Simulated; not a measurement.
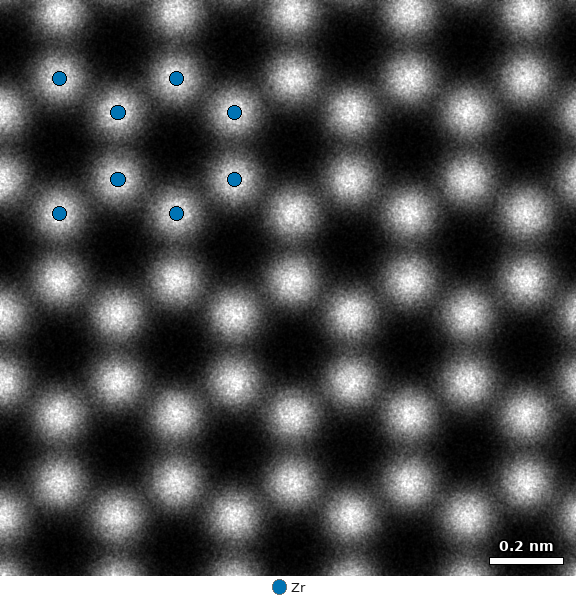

HAADF-like image of Zr (P6_3/mmc, No. 194) along [001]. Simulation: incoherent imaging, intensity Z^1.7 per atom, probe width 1.10 Å, thin sample. Shot noise was added. Structure: the geometry relaxed at fixed volume with DFT r2SCAN, scalar-relativistic, plane waves, PAW.

Coloured dots in one corner mark the columns of the model.

> What can be read from this image?

The columns repeat on a hexagonal net with a repeat of 3.25 Å (plane group p6mm). All columns are alike (Zr). The shortest distance between visible columns is 1.87 Å in projection. Along the beam the structure repeats every 5.15 Å (by the cell; the image doesn't show it).

Time and hardware: a run of the r2SCAN fixed-volume relaxation behind this (2 atoms in its input) needed 16 s (wall time) on 2 threads (processor not recorded). The program was a development build.
